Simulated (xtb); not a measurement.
# One shape, several levels: GeSiNH5O (SMILES [NH2][GeH]1[O][SiH2]1)

We compute a comparison of 3 runs (GFN2-xTB, GFN0-xTB, GFN1-xTB) of GeSiNH5O. 

The calculation is run with xtb 6.7.1.

3 further runs of the same task are left out: 1 that didn't finish, 2 set aside as unsound or not needed.

## Step 1: The system as given

GeSiNH5O: 9 atoms, total charge 0, spin state singlet. As SMILES, `[NH2][GeH]1[O][SiH2]1`. The coordinates come from a PBE0-D4/def2-TZVP relaxation. This is one conformer, not always the lowest.

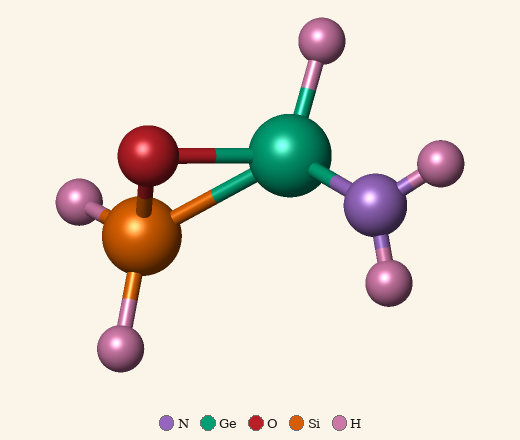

Viewed from a chosen angle; nitrogen purple, germanium teal, oxygen red, silicon orange, hydrogen pink.

## Step 2: Energy and gradient at GFN2-xTB (run 1)

Input file .CHRG:

```
0
```

Input file .UHF:

```
0
```

Input file struc.xyz:

```xyz
9
GeH5NOSi
N     -0.61130000     1.28120000    -1.25280000
Ge     0.47830000     0.54070000    -0.00640000
O      0.75670000    -1.29690000    -0.38570000
Si     0.04070000    -1.38050000     1.09630000
H     -0.32440000     2.15920000    -1.65520000
H     -1.60670000     1.25070000    -1.10530000
H      1.83350000     1.25500000    -0.10290000
H     -1.32710000    -1.96000000     1.16220000
H      0.84860000    -1.89590000     2.23270000
```

Started as:

```sh
$ xtb struc.xyz --grad --gfn2 --json --parallel 1 > xtb.out 2> xtb.err
```

The log of the run:

```text
* xtb version 6.7.1
[...]
          :  # basis functions                  33          :
[...]
          :  # electrons                        24          :
[...]
          :  Hamiltonian                  GFN2-xTB          :
[...]
          :  net charge                          0          :
          :  unpaired electrons                  0          :
[...]
   *** convergence criteria satisfied after 14 iterations ***
[...]
         ::                     SUMMARY                     ::
         :::::::::::::::::::::::::::::::::::::::::::::::::::::
         :: total energy             -13.213034011820 Eh    ::
         :: gradient norm              0.049874084277 Eh/a0 ::
         :: HOMO-LUMO gap              2.956484957778 eV    ::
         ::.................................................::
         :: SCC energy               -13.300720483089 Eh    ::
         :: -> isotropic ES            0.051801010391 Eh    ::
         :: -> anisotropic ES          0.000055586303 Eh    ::
         :: -> anisotropic XC          0.004184445303 Eh    ::
         :: -> dispersion             -0.005143706201 Eh    ::
         :: repulsion energy           0.087686471269 Eh    ::
         :: add. restraining           0.000000000000 Eh    ::
         :: total charge               0.000000000000 e     ::
         :::::::::::::::::::::::::::::::::::::::::::::::::::::
[...]
        12        2.0000           -0.3472880              -9.4502 (HOMO)
        13                         -0.2386392              -6.4937 (LUMO)
[...]
     #   Z          covCN         q      C6AA      α(0)
     1   7 N        2.554    -0.365    29.446     8.059
     2  32 Ge       3.472     0.195   171.071    23.649
     3   8 O        1.528    -0.484    22.653     6.420
     4  14 Si       3.542     0.511    98.982    19.176
     5   1 H        0.861     0.168     1.285     1.775
     6   1 H        0.861     0.165     1.306     1.790
     7   1 H        0.929    -0.023     3.479     2.917
     8   1 H        0.911    -0.081     4.946     3.479
     9   1 H        0.911    -0.085     5.072     3.523
[...]
molecular dipole:
                 x           y           z       tot (Debye)
 q only:       -0.669       0.796       0.871
   full:       -0.686       0.578       0.742       2.959
molecular quadrupole (traceless):
[...]
          | TOTAL ENERGY              -13.213034011820 Eh   |
          | GRADIENT NORM               0.049874084277 Eh/α |
          | HOMO-LUMO GAP               2.956484957778 eV   |
           -------------------------------------------------
[...]
```

Standard error:

```text
normal termination of xtb
```

Wall time 0.065 s (1 thread of AMD EPYC 7R43 (Zen 3), shared host).

## Step 3: Energy and gradient at GFN0-xTB (run 2)

Input file mol.xyz:

```xyz
9
GeH5NOSi
N     -0.61130     1.28120    -1.25280
Ge     0.47830     0.54070    -0.00640
O      0.75670    -1.29690    -0.38570
Si     0.04070    -1.38050     1.09630
H     -0.32440     2.15920    -1.65520
H     -1.60670     1.25070    -1.10530
H      1.83350     1.25500    -0.10290
H     -1.32710    -1.96000     1.16220
H      0.84860    -1.89590     2.23270
```

Started as:

```sh
$ xtb mol.xyz --chrg 0 --grad --gfn 0 | tee out.txt
```

The log of the run:

```text
* xtb version 6.7.1
[...]
          :  # basis functions                  38          :
[...]
          :  # electrons                        24          :
[...]
 Zeroth order Hamiltonian       ...        0 min,  0.000 sec ( 10.864%)
[...]
         ::                     SUMMARY                     ::
         :::::::::::::::::::::::::::::::::::::::::::::::::::::
         :: total energy             -12.788837681674 Eh    ::
         :: gradient norm              0.061305871420 Eh/a0 ::
         :: HOMO-LUMO gap              3.086319251675 eV    ::
         ::.................................................::
         :: H0 energy                -12.663964464539 Eh    ::
         :: repulsion energy           0.108669223624 Eh    ::
         :: electrostat energy        -0.231486680032 Eh    ::
         :: -> Gsolv                   0.000000000000 Eh    ::
         ::    -> Gsasa                0.000000000000 Eh    ::
         ::    -> Gshift               0.000000000000 Eh    ::
         :: dispersion energy         -0.002055760726 Eh    ::
         :: short-range corr.         -0.000000000000 Eh    ::
         :: add. restraining           0.000000000000 Eh    ::
         :: total charge               0.000000000000 e     ::
         :::::::::::::::::::::::::::::::::::::::::::::::::::::
[...]
        12        2.0000           -0.3847250             -10.4689 (HOMO)
        13                         -0.2713048              -7.3826 (LUMO)
[...]
     #   Z          covCN         q      C6AA      α(0)
     1   7 N        2.554    -1.281    67.731    12.320
     2  32 Ge       3.472     0.721   174.903    23.754
     3   8 O        1.528    -0.533    23.553     6.558
     4  14 Si       3.542     0.483   139.666    21.982
     5   1 H        0.861     0.430     0.428     1.025
     6   1 H        0.861     0.423     0.440     1.039
     7   1 H        0.929    -0.076     4.796     3.425
     8   1 H        0.911    -0.077     4.819     3.434
     9   1 H        0.911    -0.089     5.213     3.571
[...]
          | TOTAL ENERGY              -12.788837681674 Eh   |
          | GRADIENT NORM               0.061305871420 Eh/α |
          | HOMO-LUMO GAP               3.086319251675 eV   |
           -------------------------------------------------
[...]
```

Standard error:

```text
normal termination of xtb
```

It took 0.047 s on 1 thread of AMD EPYC 7R43 (Zen 3), shared host.

## Step 4: Energy and gradient at GFN1-xTB (run 3)

.CHRG is that of step 2.

.UHF is that of step 2.

Changes to struc.xyz since step 2:

```diff
@@ -1,3 +1,3 @@
 9
-GeH5NOSi
+
 N     -0.61130000     1.28120000    -1.25280000
```

Started as:

```sh
$ xtb struc.xyz --json --gfn 1 --grad --parallel 1 > out.txt 2> xtb.err
```

The log of the run:

```text
* xtb version 6.7.1
[...]
          :  # basis functions                  38          :
[...]
          :  # electrons                        24          :
[...]
          :  Hamiltonian                  GFN1-xTB          :
[...]
          :  net charge                          0          :
          :  unpaired electrons                  0          :
[...]
   *** convergence criteria satisfied after 13 iterations ***
[...]
         ::                     SUMMARY                     ::
         :::::::::::::::::::::::::::::::::::::::::::::::::::::
         :: total energy             -14.160154390472 Eh    ::
         :: gradient norm              0.073481159579 Eh/a0 ::
         :: HOMO-LUMO gap              3.484521064084 eV    ::
         ::.................................................::
         :: SCC energy               -14.255576199639 Eh    ::
         :: -> electrostatic           0.075500104635 Eh    ::
         :: repulsion energy           0.098126162921 Eh    ::
         :: dispersion energy         -0.002704353753 Eh    ::
         :: halogen bond corr.         0.000000000000 Eh    ::
         :: add. restraining           0.000000000000 Eh    ::
         :: total charge               0.000000000000 e     ::
         :::::::::::::::::::::::::::::::::::::::::::::::::::::
[...]
        12        2.0000           -0.3780655             -10.2877 (HOMO)
        13                         -0.2500117              -6.8032 (LUMO)
[...]
     #   Z sym  total        # sym  WBO       # sym  WBO       # sym  WBO
 ---------------------------------------------------------------------------
     1   7 N    3.138 --     2 Ge   1.138     5 H    0.933     6 H    0.930
     2  32 Ge   3.843 --     1 N    1.138     4 Si   0.924     7 H    0.892
                             3 O    0.711
     3   8 O    2.354 --     4 Si   1.563     2 Ge   0.711
     4  14 Si   4.378 --     3 O    1.563     2 Ge   0.924     9 H    0.888
                             8 H    0.879
     5   1 H    0.963 --     1 N    0.933
     6   1 H    0.965 --     1 N    0.930
     7   1 H    1.000 --     2 Ge   0.892
     8   1 H    0.995 --     4 Si   0.879
     9   1 H    0.994 --     4 Si   0.888
 ---------------------------------------------------------------------------
[...]
          | TOTAL ENERGY              -14.160154390472 Eh   |
          | GRADIENT NORM               0.073481159579 Eh/α |
          | HOMO-LUMO GAP               3.484521064084 eV   |
           -------------------------------------------------
[...]
```

Standard error:

```text
normal termination of xtb
```

Wall time 0.068 s (1 thread of AMD EPYC 7R43 (Zen 3), shared host).

## Step 5: All runs side by side

| run | level | energy (Eh) | dipole moment (D) | HOMO energy (eV) | LUMO energy (eV) | wall time |
| --- | --- | --- | --- | --- | --- | --- |
| 1 | GFN2-xTB | -13.213034 | 2.96 | -9.45 | -6.49 | 0.065 s |
| 2 | GFN0-xTB | -12.788838 | 3.50 | -10.47 | -7.38 | 0.047 s |
| 3 | GFN1-xTB | -14.160154 | 3.54 | -10.29 | -6.80 | 0.068 s |

## Step 6: Results

| quantity | value |
| --- | --- |
| run 3: total energy | -14.16015 Eh |
| run 3: dipole moment | 3.54 D |
| run 3: HOMO energy | -10.29 eV |
| run 3: LUMO energy | -6.80 eV |
| run 3: HOMO–LUMO gap | 3.48 eV |
| run 3: dispersion energy | -7.10 kJ/mol |
| run 3: largest force on an atom | 2.861 eV/Å |

The dipole moment (its size) runs from 2.96 D (GFN2-xTB) to 3.54 D (GFN1-xTB). The HOMO–LUMO gap runs from 2.96 eV (GFN2-xTB) to 3.48 eV (GFN1-xTB). Force-field and semi-empirical energies have zeros of their own, so their totals don't compare. All runs together took 0.18 s, the longest 0.068 s.
